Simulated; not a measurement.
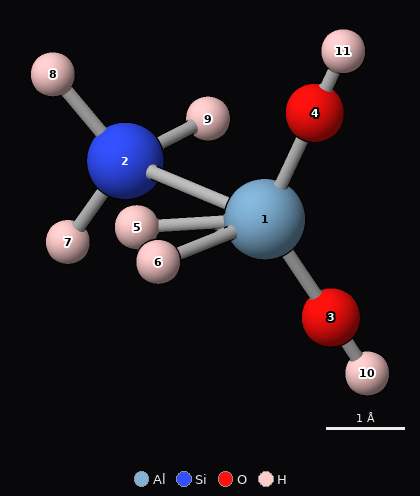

**Figure 1.** The starting structure (ball-and-stick view, seen at a tilt; atoms are numbered from 1 in the order of the input). Sticks mark near contacts. Bond lengths as drawn: Al–H 1.65 to 1.72 Å, Al–O 1.65 Å, Al–Si 2.64 Å, H–O 0.94 Å and H–Si 1.48 to 1.49 Å.

# AlSiH7O2: molecular dynamics (part 1 of 3)

AlSiH7O2, computed with RKS BHLYP-D4/def2-SVP.

It belongs to a series of runs on one base structure; here: dynamics from the highest image of the converged band. Figures and captions count atoms from 1; the log counts them from 0 in places.

**Log**
```
Engine: dft, aarch64-unknown-linux-gnu
Functional definition: BHLYP
  parameter a = 0.5
  exchange = (1 - a)*b88_x + a*exact_x
  correlation = lyp_c
1005 factors; integrals over basis functions are off by at most 3.2e-4 eV
mean field evaluation 1: about -18665.8882 eV, gradient 6.4e1 eV
mean field evaluation 2: about -18662.8539 eV, gradient 7.6e1 eV
mean field evaluation 4: about -18672.9791 eV, gradient 5.7e-1 eV
mean field evaluation 8: about -18672.9782 eV, gradient 7.4e-3 eV
mean field -18672.97818086 eV, -686.2192911473 hartree, gradient 2.5e-5 eV, S^2 0.000000; 0 other end points of the search recorded, 0 dependent functions left out
the calculation of the forces begins
reference -18672.97836989 eV, -686.2192980940 hartree; 25, 25 occupied and 74, 74 virtual orbitals, 1005 factors
md step     0: t =     0.00 fs  T =   300.0 K  F+E_penalty+E_count = -18673.24275812 eV  E_kin = 0.349002 eV  conserved = -18672.89375613 eV  (24 SCF iters)
these checks for a lower state are left out or cut short: starts, cluster_reference, orbital_swaps, neighbouring_geometries, increment
1005 factors; integrals over basis functions are off by at most 3.2e-4 eV
mean field evaluation 16: about -18672.9682 eV, gradient 6.7e-3 eV
mean field -18672.96598761 eV, -686.2188430536 hartree, gradient 1.1e-5 eV, S^2 0.000000; 0 other end points of the search recorded, 0 dependent functions left out
the calculation of the forces begins
reference -18672.96617712 eV, -686.2188500182 hartree; 25, 25 occupied and 74, 74 virtual orbitals, 1005 factors
md step     1: t =     0.50 fs  T =   289.9 K  F+E_penalty+E_count = -18673.23035465 eV  E_kin = 0.337261 eV  conserved = -18672.89309345 eV  (26 SCF iters, 3 dispersion substeps)
[... from here on the SCF iterations and repeated set-up lines of each step are left out, up to the last step ...]
md step     2: t =     1.00 fs  T =   266.4 K  F+E_penalty+E_count = -18673.20188851 eV  E_kin = 0.309859 eV  conserved = -18672.89202932 eV  (25 SCF iters, 3 dispersion substeps)
md step     3: t =     1.50 fs  T =   242.7 K  F+E_penalty+E_count = -18673.17341881 eV  E_kin = 0.282299 eV  conserved = -18672.89111970 eV  (24 SCF iters, 3 dispersion substeps)
md step     4: t =     2.00 fs  T =   230.8 K  F+E_penalty+E_count = -18673.15915235 eV  E_kin = 0.268465 eV  conserved = -18672.89068760 eV  (25 SCF iters, 3 dispersion substeps)
md step     5: t =     2.50 fs  T =   236.5 K  F+E_penalty+E_count = -18673.16602855 eV  E_kin = 0.275181 eV  conserved = -18672.89084729 eV  (24 SCF iters, 3 dispersion substeps)
md step     6: t =     3.00 fs  T =   258.0 K  F+E_penalty+E_count = -18673.19171042 eV  E_kin = 0.300158 eV  conserved = -18672.89155245 eV  (24 SCF iters, 3 dispersion substeps)
md step     7: t =     3.50 fs  T =   286.1 K  F+E_penalty+E_count = -18673.22544030 eV  E_kin = 0.332864 eV  conserved = -18672.89257633 eV  (24 SCF iters, 3 dispersion substeps)
md step     8: t =     4.00 fs  T =   308.1 K  F+E_penalty+E_count = -18673.25193734 eV  E_kin = 0.358471 eV  conserved = -18672.89346639 eV  (24 SCF iters, 3 dispersion substeps)
md step     9: t =     4.50 fs  T =   313.8 K  F+E_penalty+E_count = -18673.25872233 eV  E_kin = 0.365101 eV  conserved = -18672.89362089 eV  (24 SCF iters, 3 dispersion substeps)
md step    10: t =     5.00 fs  T =   303.0 K  F+E_penalty+E_count = -18673.24518960 eV  E_kin = 0.352496 eV  conserved = -18672.89269400 eV  (24 SCF iters, 3 dispersion substeps)
md step    11: t =     5.50 fs  T =   288.7 K  F+E_penalty+E_count = -18673.22700899 eV  E_kin = 0.335821 eV  conserved = -18672.89118783 eV  (24 SCF iters, 3 dispersion substeps)
md step    12: t =     6.00 fs  T =   290.0 K  F+E_penalty+E_count = -18673.22776630 eV  E_kin = 0.337406 eV  conserved = -18672.89036068 eV  (25 SCF iters, 3 dispersion substeps)
md step    13: t =     6.50 fs  T =   317.6 K  F+E_penalty+E_count = -18673.26040450 eV  E_kin = 0.369447 eV  conserved = -18672.89095718 eV  (24 SCF iters, 3 dispersion substeps)
md step    14: t =     7.00 fs  T =   364.6 K  F+E_penalty+E_count = -18673.31651905 eV  E_kin = 0.424197 eV  conserved = -18672.89232220 eV  (24 SCF iters, 3 dispersion substeps)
md step    15: t =     7.50 fs  T =   414.5 K  F+E_penalty+E_count = -18673.37548234 eV  E_kin = 0.482189 eV  conserved = -18672.89329355 eV  (24 SCF iters, 3 dispersion substeps)
md step    16: t =     8.00 fs  T =   454.0 K  F+E_penalty+E_count = -18673.42150529 eV  E_kin = 0.528104 eV  conserved = -18672.89340112 eV  (26 SCF iters, 3 dispersion substeps)
md step    17: t =     8.50 fs  T =   480.3 K  F+E_penalty+E_count = -18673.45159750 eV  E_kin = 0.558709 eV  conserved = -18672.89288823 eV  (25 SCF iters, 3 dispersion substeps)
md step    18: t =     9.00 fs  T =   499.1 K  F+E_penalty+E_count = -18673.47277109 eV  E_kin = 0.580600 eV  conserved = -18672.89217150 eV  (25 SCF iters, 3 dispersion substeps)
md step    19: t =     9.50 fs  T =   519.4 K  F+E_penalty+E_count = -18673.49579394 eV  E_kin = 0.604233 eV  conserved = -18672.89156086 eV  (25 SCF iters, 3 dispersion substeps)
md step    20: t =    10.00 fs  T =   549.1 K  F+E_penalty+E_count = -18673.53006554 eV  E_kin = 0.638809 eV  conserved = -18672.89125658 eV  (24 SCF iters, 3 dispersion substeps)
md step    21: t =    10.50 fs  T =   592.1 K  F+E_penalty+E_count = -18673.58021450 eV  E_kin = 0.688838 eV  conserved = -18672.89137680 eV  (26 SCF iters, 3 dispersion substeps)
md step    22: t =    11.00 fs  T =   646.7 K  F+E_penalty+E_count = -18673.64420443 eV  E_kin = 0.752279 eV  conserved = -18672.89192521 eV  (26 SCF iters, 3 dispersion substeps)
md step    23: t =    11.50 fs  T =   705.5 K  F+E_penalty+E_count = -18673.71343910 eV  E_kin = 0.820723 eV  conserved = -18672.89271584 eV  (25 SCF iters, 3 dispersion substeps)
md step    24: t =    12.00 fs  T =   758.7 K  F+E_penalty+E_count = -18673.77599063 eV  E_kin = 0.882662 eV  conserved = -18672.89332832 eV  (26 SCF iters, 3 dispersion substeps)
md step    25: t =    12.50 fs  T =   799.5 K  F+E_penalty+E_count = -18673.82337115 eV  E_kin = 0.930105 eV  conserved = -18672.89326651 eV  (24 SCF iters, 3 dispersion substeps)
md step    26: t =    13.00 fs  T =   829.8 K  F+E_penalty+E_count = -18673.85782840 eV  E_kin = 0.965395 eV  conserved = -18672.89243334 eV  (24 SCF iters, 3 dispersion substeps)
md step    27: t =    13.50 fs  T =   860.8 K  F+E_penalty+E_count = -18673.89292266 eV  E_kin = 1.001371 eV  conserved = -18672.89155116 eV  (24 SCF iters, 3 dispersion substeps)
md step    28: t =    14.00 fs  T =   903.2 K  F+E_penalty+E_count = -18673.94237585 eV  E_kin = 1.050743 eV  conserved = -18672.89163296 eV  (23 SCF iters, 3 dispersion substeps)
md step    29: t =    14.50 fs  T =   956.8 K  F+E_penalty+E_count = -18674.00573344 eV  E_kin = 1.113068 eV  conserved = -18672.89266501 eV  (23 SCF iters, 3 dispersion substeps)
md step    30: t =    15.00 fs  T =  1010.1 K  F+E_penalty+E_count = -18674.06860122 eV  E_kin = 1.175081 eV  conserved = -18672.89352018 eV  (24 SCF iters, 3 dispersion substeps)
md step    31: t =    15.50 fs  T =  1052.7 K  F+E_penalty+E_count = -18674.11814895 eV  E_kin = 1.224643 eV  conserved = -18672.89350602 eV  (24 SCF iters, 3 dispersion substeps)
md step    32: t =    16.00 fs  T =  1083.2 K  F+E_penalty+E_count = -18674.15321275 eV  E_kin = 1.260146 eV  conserved = -18672.89306709 eV  (24 SCF iters, 3 dispersion substeps)
md step    33: t =    16.50 fs  T =  1105.7 K  F+E_penalty+E_count = -18674.17912178 eV  E_kin = 1.286356 eV  conserved = -18672.89276575 eV  (24 SCF iters, 3 dispersion substeps)
md step    34: t =    17.00 fs  T =  1124.0 K  F+E_penalty+E_count = -18674.20009490 eV  E_kin = 1.307548 eV  conserved = -18672.89254675 eV  (24 SCF iters, 3 dispersion substeps)
md step    35: t =    17.50 fs  T =  1140.9 K  F+E_penalty+E_count = -18674.21943030 eV  E_kin = 1.327229 eV  conserved = -18672.89220084 eV  (23 SCF iters, 3 dispersion substeps)
md step    36: t =    18.00 fs  T =  1160.7 K  F+E_penalty+E_count = -18674.24210995 eV  E_kin = 1.350269 eV  conserved = -18672.89184116 eV  (23 SCF iters, 3 dispersion substeps)
md step    37: t =    18.50 fs  T =  1187.4 K  F+E_penalty+E_count = -18674.27317010 eV  E_kin = 1.381395 eV  conserved = -18672.89177464 eV  (24 SCF iters, 3 dispersion substeps)
md step    38: t =    19.00 fs  T =  1221.5 K  F+E_penalty+E_count = -18674.31321018 eV  E_kin = 1.421039 eV  conserved = -18672.89217097 eV  (25 SCF iters, 3 dispersion substeps)
md step    39: t =    19.50 fs  T =  1257.6 K  F+E_penalty+E_count = -18674.35592167 eV  E_kin = 1.463053 eV  conserved = -18672.89286900 eV  (25 SCF iters, 3 dispersion substeps)
md step    40: t =    20.00 fs  T =  1287.2 K  F+E_penalty+E_count = -18674.39088482 eV  E_kin = 1.497485 eV  conserved = -18672.89340029 eV  (23 SCF iters, 3 dispersion substeps)
md step    41: t =    20.50 fs  T =  1304.6 K  F+E_penalty+E_count = -18674.41093406 eV  E_kin = 1.517664 eV  conserved = -18672.89327037 eV  (23 SCF iters, 3 dispersion substeps)
md step    42: t =    21.00 fs  T =  1312.3 K  F+E_penalty+E_count = -18674.41907155 eV  E_kin = 1.526605 eV  conserved = -18672.89246630 eV  (23 SCF iters, 3 dispersion substeps)
md step    43: t =    21.50 fs  T =  1320.4 K  F+E_penalty+E_count = -18674.42782484 eV  E_kin = 1.536104 eV  conserved = -18672.89172041 eV  (23 SCF iters, 3 dispersion substeps)
md step    44: t =    22.00 fs  T =  1338.1 K  F+E_penalty+E_count = -18674.44848638 eV  E_kin = 1.556689 eV  conserved = -18672.89179741 eV  (23 SCF iters, 3 dispersion substeps)
md step    45: t =    22.50 fs  T =  1365.0 K  F+E_penalty+E_count = -18674.48048891 eV  E_kin = 1.588013 eV  conserved = -18672.89247601 eV  (24 SCF iters, 3 dispersion substeps)
md step    46: t =    23.00 fs  T =  1393.6 K  F+E_penalty+E_count = -18674.51416700 eV  E_kin = 1.621178 eV  conserved = -18672.89298854 eV  (24 SCF iters, 3 dispersion substeps)
md step    47: t =    23.50 fs  T =  1416.6 K  F+E_penalty+E_count = -18674.54113772 eV  E_kin = 1.647970 eV  conserved = -18672.89316783 eV  (24 SCF iters, 3 dispersion substeps)
md step    48: t =    24.00 fs  T =  1430.6 K  F+E_penalty+E_count = -18674.55746688 eV  E_kin = 1.664235 eV  conserved = -18672.89323216 eV  (25 SCF iters, 3 dispersion substeps)
md step    49: t =    24.50 fs  T =  1434.2 K  F+E_penalty+E_count = -18674.56155487 eV  E_kin = 1.668481 eV  conserved = -18672.89307393 eV  (24 SCF iters, 3 dispersion substeps)
md step    50: t =    25.00 fs  T =  1429.6 K  F+E_penalty+E_count = -18674.55560040 eV  E_kin = 1.663079 eV  conserved = -18672.89252144 eV  (24 SCF iters, 3 dispersion substeps)
md step    51: t =    25.50 fs  T =  1423.5 K  F+E_penalty+E_count = -18674.54774921 eV  E_kin = 1.655971 eV  conserved = -18672.89177869 eV  (25 SCF iters, 3 dispersion substeps)
md step    52: t =    26.00 fs  T =  1425.0 K  F+E_penalty+E_count = -18674.54904644 eV  E_kin = 1.657764 eV  conserved = -18672.89128230 eV  (24 SCF iters, 3 dispersion substeps)
md step    53: t =    26.50 fs  T =  1440.2 K  F+E_penalty+E_count = -18674.56682914 eV  E_kin = 1.675471 eV  conserved = -18672.89135771 eV  (24 SCF iters, 3 dispersion substeps)
md step    54: t =    27.00 fs  T =  1467.9 K  F+E_penalty+E_count = -18674.59965575 eV  E_kin = 1.707623 eV  conserved = -18672.89203247 eV  (24 SCF iters, 3 dispersion substeps)
md step    55: t =    27.50 fs  T =  1499.2 K  F+E_penalty+E_count = -18674.63703436 eV  E_kin = 1.744028 eV  conserved = -18672.89300610 eV  (24 SCF iters, 3 dispersion substeps)
md step    56: t =    28.00 fs  T =  1522.0 K  F+E_penalty+E_count = -18674.66438501 eV  E_kin = 1.770657 eV  conserved = -18672.89372770 eV  (24 SCF iters, 3 dispersion substeps)
md step    57: t =    28.50 fs  T =  1528.2 K  F+E_penalty+E_count = -18674.67148282 eV  E_kin = 1.777830 eV  conserved = -18672.89365298 eV  (23 SCF iters, 3 dispersion substeps)
md step    58: t =    29.00 fs  T =  1519.4 K  F+E_penalty+E_count = -18674.66025711 eV  E_kin = 1.767522 eV  conserved = -18672.89273547 eV  (23 SCF iters, 3 dispersion substeps)
md step    59: t =    29.50 fs  T =  1507.2 K  F+E_penalty+E_count = -18674.64502278 eV  E_kin = 1.753342 eV  conserved = -18672.89168043 eV  (29 SCF iters, 3 dispersion substeps)
md step    60: t =    30.00 fs  T =  1504.9 K  F+E_penalty+E_count = -18674.64203694 eV  E_kin = 1.750706 eV  conserved = -18672.89133142 eV  (25 SCF iters, 3 dispersion substeps)
md step    61: t =    30.50 fs  T =  1517.4 K  F+E_penalty+E_count = -18674.65708799 eV  E_kin = 1.765222 eV  conserved = -18672.89186571 eV  (29 SCF iters, 3 dispersion substeps)
md step    62: t =    31.00 fs  T =  1538.2 K  F+E_penalty+E_count = -18674.68227730 eV  E_kin = 1.789397 eV  conserved = -18672.89287999 eV  (31 SCF iters, 3 dispersion substeps)
md step    63: t =    31.50 fs  T =  1554.2 K  F+E_penalty+E_count = -18674.70184224 eV  E_kin = 1.808074 eV  conserved = -18672.89376861 eV  (25 SCF iters, 3 dispersion substeps)
md step    64: t =    32.00 fs  T =  1554.0 K  F+E_penalty+E_count = -18674.70174764 eV  E_kin = 1.807798 eV  conserved = -18672.89394920 eV  (25 SCF iters, 3 dispersion substeps)
md step    65: t =    32.50 fs  T =  1534.7 K  F+E_penalty+E_count = -18674.67868999 eV  E_kin = 1.785423 eV  conserved = -18672.89326727 eV  (25 SCF iters, 3 dispersion substeps)
md step    66: t =    33.00 fs  T =  1504.7 K  F+E_penalty+E_count = -18674.64259619 eV  E_kin = 1.750465 eV  conserved = -18672.89213095 eV  (25 SCF iters, 3 dispersion substeps)
md step    67: t =    33.50 fs  T =  1478.1 K  F+E_penalty+E_count = -18674.61068592 eV  E_kin = 1.719535 eV  conserved = -18672.89115084 eV  (25 SCF iters, 3 dispersion substeps)
md step    68: t =    34.00 fs  T =  1467.6 K  F+E_penalty+E_count = -18674.59805955 eV  E_kin = 1.707288 eV  conserved = -18672.89077186 eV  (24 SCF iters, 3 dispersion substeps)
md step    69: t =    34.50 fs  T =  1477.9 K  F+E_penalty+E_count = -18674.61049519 eV  E_kin = 1.719344 eV  conserved = -18672.89115135 eV  (24 SCF iters, 3 dispersion substeps)
md step    70: t =    35.00 fs  T =  1504.0 K  F+E_penalty+E_count = -18674.64187505 eV  E_kin = 1.749708 eV  conserved = -18672.89216741 eV  (25 SCF iters, 3 dispersion substeps)
md step    71: t =    35.50 fs  T =  1532.5 K  F+E_penalty+E_count = -18674.67628355 eV  E_kin = 1.782860 eV  conserved = -18672.89342389 eV  (25 SCF iters, 3 dispersion substeps)
md step    72: t =    36.00 fs  T =  1547.5 K  F+E_penalty+E_count = -18674.69447428 eV  E_kin = 1.800211 eV  conserved = -18672.89426299 eV  (24 SCF iters, 3 dispersion substeps)
md step    73: t =    36.50 fs  T =  1538.8 K  F+E_penalty+E_count = -18674.68416574 eV  E_kin = 1.790160 eV  conserved = -18672.89400603 eV  (24 SCF iters, 3 dispersion substeps)
md step    74: t =    37.00 fs  T =  1510.7 K  F+E_penalty+E_count = -18674.65005218 eV  E_kin = 1.757498 eV  conserved = -18672.89255437 eV  (24 SCF iters, 3 dispersion substeps)
md step    75: t =    37.50 fs  T =  1481.6 K  F+E_penalty+E_count = -18674.61450369 eV  E_kin = 1.723635 eV  conserved = -18672.89086825 eV  (24 SCF iters, 3 dispersion substeps)
md step    76: t =    38.00 fs  T =  1472.0 K  F+E_penalty+E_count = -18674.60282795 eV  E_kin = 1.712429 eV  conserved = -18672.89039851 eV  (24 SCF iters, 3 dispersion substeps)
md step    77: t =    38.50 fs  T =  1487.5 K  F+E_penalty+E_count = -18674.62209275 eV  E_kin = 1.730456 eV  conserved = -18672.89163669 eV  (24 SCF iters, 3 dispersion substeps)
md step    78: t =    39.00 fs  T =  1513.4 K  F+E_penalty+E_count = -18674.65406246 eV  E_kin = 1.760550 eV  conserved = -18672.89351276 eV  (25 SCF iters, 3 dispersion substeps)
md step    79: t =    39.50 fs  T =  1526.7 K  F+E_penalty+E_count = -18674.67056334 eV  E_kin = 1.776036 eV  conserved = -18672.89452687 eV  (24 SCF iters, 3 dispersion substeps)
md step    80: t =    40.00 fs  T =  1514.1 K  F+E_penalty+E_count = -18674.65559833 eV  E_kin = 1.761471 eV  conserved = -18672.89412755 eV  (24 SCF iters, 3 dispersion substeps)
md step    81: t =    40.50 fs  T =  1479.9 K  F+E_penalty+E_count = -18674.61439543 eV  E_kin = 1.721578 eV  conserved = -18672.89281742 eV  (24 SCF iters, 3 dispersion substeps)
md step    82: t =    41.00 fs  T =  1440.0 K  F+E_penalty+E_count = -18674.56667369 eV  E_kin = 1.675250 eV  conserved = -18672.89142366 eV  (25 SCF iters, 3 dispersion substeps)
md step    83: t =    41.50 fs  T =  1412.8 K  F+E_penalty+E_count = -18674.53407738 eV  E_kin = 1.643522 eV  conserved = -18672.89055531 eV  (24 SCF iters, 3 dispersion substeps)
md step    84: t =    42.00 fs  T =  1409.6 K  F+E_penalty+E_count = -18674.53028450 eV  E_kin = 1.639798 eV  conserved = -18672.89048668 eV  (24 SCF iters, 3 dispersion substeps)
md step    85: t =    42.50 fs  T =  1431.3 K  F+E_penalty+E_count = -18674.55630869 eV  E_kin = 1.665082 eV  conserved = -18672.89122620 eV  (25 SCF iters, 3 dispersion substeps)
md step    86: t =    43.00 fs  T =  1468.0 K  F+E_penalty+E_count = -18674.60030178 eV  E_kin = 1.707749 eV  conserved = -18672.89255271 eV  (25 SCF iters, 3 dispersion substeps)
md step    87: t =    43.50 fs  T =  1502.0 K  F+E_penalty+E_count = -18674.64130185 eV  E_kin = 1.747337 eV  conserved = -18672.89396517 eV  (24 SCF iters, 3 dispersion substeps)
md step    88: t =    44.00 fs  T =  1515.3 K  F+E_penalty+E_count = -18674.65751809 eV  E_kin = 1.762835 eV  conserved = -18672.89468315 eV  (24 SCF iters, 3 dispersion substeps)
md step    89: t =    44.50 fs  T =  1499.6 K  F+E_penalty+E_count = -18674.63854734 eV  E_kin = 1.744559 eV  conserved = -18672.89398794 eV  (24 SCF iters, 3 dispersion substeps)
md step    90: t =    45.00 fs  T =  1464.4 K  F+E_penalty+E_count = -18674.59565291 eV  E_kin = 1.703638 eV  conserved = -18672.89201537 eV  (24 SCF iters, 3 dispersion substeps)
md step    91: t =    45.50 fs  T =  1434.1 K  F+E_penalty+E_count = -18674.55856472 eV  E_kin = 1.668327 eV  conserved = -18672.89023790 eV  (24 SCF iters, 3 dispersion substeps)
md step    92: t =    46.00 fs  T =  1429.6 K  F+E_penalty+E_count = -18674.55342178 eV  E_kin = 1.663098 eV  conserved = -18672.89032427 eV  (24 SCF iters, 3 dispersion substeps)
md step    93: t =    46.50 fs  T =  1450.0 K  F+E_penalty+E_count = -18674.57906187 eV  E_kin = 1.686872 eV  conserved = -18672.89218967 eV  (24 SCF iters, 3 dispersion substeps)
md step    94: t =    47.00 fs  T =  1473.4 K  F+E_penalty+E_count = -18674.60820666 eV  E_kin = 1.714112 eV  conserved = -18672.89409417 eV  (24 SCF iters, 3 dispersion substeps)
md step    95: t =    47.50 fs  T =  1476.4 K  F+E_penalty+E_count = -18674.61219994 eV  E_kin = 1.717555 eV  conserved = -18672.89464498 eV  (24 SCF iters, 3 dispersion substeps)
md step    96: t =    48.00 fs  T =  1451.1 K  F+E_penalty+E_count = -18674.58194819 eV  E_kin = 1.688125 eV  conserved = -18672.89382272 eV  (24 SCF iters, 3 dispersion substeps)
md step    97: t =    48.50 fs  T =  1407.1 K  F+E_penalty+E_count = -18674.52937575 eV  E_kin = 1.636963 eV  conserved = -18672.89241238 eV  (24 SCF iters, 3 dispersion substeps)
md step    98: t =    49.00 fs  T =  1362.4 K  F+E_penalty+E_count = -18674.47612332 eV  E_kin = 1.584930 eV  conserved = -18672.89119370 eV  (24 SCF iters, 3 dispersion substeps)
md step    99: t =    49.50 fs  T =  1333.0 K  F+E_penalty+E_count = -18674.44134874 eV  E_kin = 1.550729 eV  conserved = -18672.89061961 eV  (24 SCF iters, 3 dispersion substeps)
md step   100: t =    50.00 fs  T =  1326.7 K  F+E_penalty+E_count = -18674.43421258 eV  E_kin = 1.543376 eV  conserved = -18672.89083685 eV  (24 SCF iters, 3 dispersion substeps)
md step   101: t =    50.50 fs  T =  1340.6 K  F+E_penalty+E_count = -18674.45129961 eV  E_kin = 1.559544 eV  conserved = -18672.89175583 eV  (24 SCF iters, 3 dispersion substeps)
md step   102: t =    51.00 fs  T =  1362.5 K  F+E_penalty+E_count = -18674.47809812 eV  E_kin = 1.585051 eV  conserved = -18672.89304755 eV  (24 SCF iters, 3 dispersion substeps)
md step   103: t =    51.50 fs  T =  1375.7 K  F+E_penalty+E_count = -18674.49452207 eV  E_kin = 1.600391 eV  conserved = -18672.89413084 eV  (24 SCF iters, 3 dispersion substeps)
md step   104: t =    52.00 fs  T =  1366.7 K  F+E_penalty+E_count = -18674.48425180 eV  E_kin = 1.589910 eV  conserved = -18672.89434218 eV  (24 SCF iters, 3 dispersion substeps)
md step   105: t =    52.50 fs  T =  1333.5 K  F+E_penalty+E_count = -18674.44474860 eV  E_kin = 1.551336 eV  conserved = -18672.89341247 eV  (24 SCF iters, 3 dispersion substeps)
md step   106: t =    53.00 fs  T =  1288.3 K  F+E_penalty+E_count = -18674.39069395 eV  E_kin = 1.498786 eV  conserved = -18672.89190844 eV  (27 SCF iters, 3 dispersion substeps)
md step   107: t =    53.50 fs  T =  1250.0 K  F+E_penalty+E_count = -18674.34507832 eV  E_kin = 1.454170 eV  conserved = -18672.89090841 eV  (23 SCF iters, 3 dispersion substeps)
md step   108: t =    54.00 fs  T =  1231.0 K  F+E_penalty+E_count = -18674.32312266 eV  E_kin = 1.432052 eV  conserved = -18672.89107016 eV  (25 SCF iters, 3 dispersion substeps)
```

Timing: the BHLYP-D4/def2-SVP dynamics run behind this (11 atoms in its input) needed 11 min (wall time) on 2 threads of Arm Neoverse N1, with a peak memory of 0.2 GiB. Command: `dft run input.yaml --threads 2 --pin off --max-ram 3072MiB --backend cpu --events-out ev --progress --plain --runs-dir out`. The host was shared, and the program was a development build.
